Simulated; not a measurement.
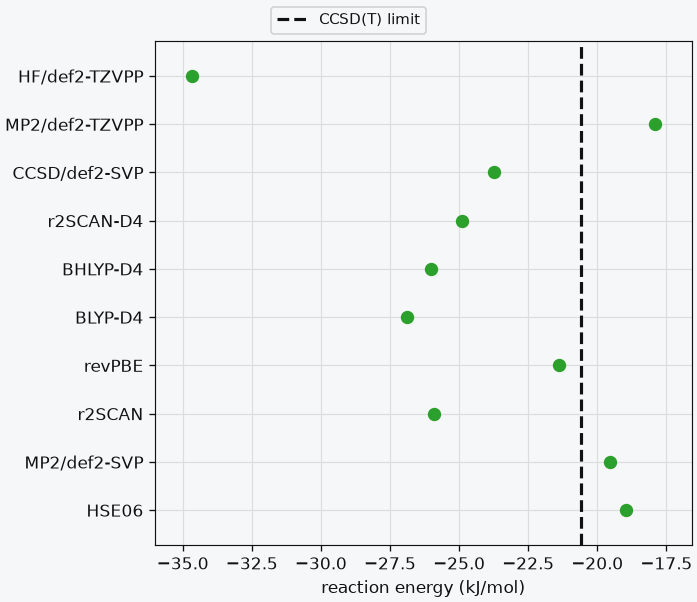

Electronic reaction energy of Si₃H₅Cl (Cl[SiH]1[SiH2][SiH2]1) + HF (F) → Si₃H₅F (F[SiH]1[SiH2][SiH2]1) + HCl (Cl) (SMILES in brackets) at several levels (functionals in def2-TZVPP unless a basis is named), isolated molecules at PBE0-D4 triple-zeta geometries, minima by their frequencies, no zero-point or thermal terms. The line is frozen-core CCSD(T) at the basis limit (MP2 extrapolated from triple and quadruple zeta, plus CCSD(T) less MP2 in a smaller set). No dispersion term is added to revPBE, r2SCAN and HSE06. The distance of MP2/def2-TZVPP, CCSD/def2-SVP and MP2/def2-SVP to the limit includes basis error. The limit lies 4.0 kJ/mol from CCSD(T)/def2-TZVPP, so the line itself is uncertain by a part of that.

What do zero-point energy and temperature add?

Zero-point change −3.9 kJ/mol; at 298.15 K and 1 bar the CCSD(T) limit plus thermal terms gives an enthalpy of reaction of −25.4 and a free energy of −24.9 kJ/mol (harmonic PBE0-D4 modes, ideal gas).

What range do the values span, the line included?

From −34.7 kJ/mol (HF/def2-TZVPP) to −17.9 kJ/mol (MP2/def2-TZVPP).
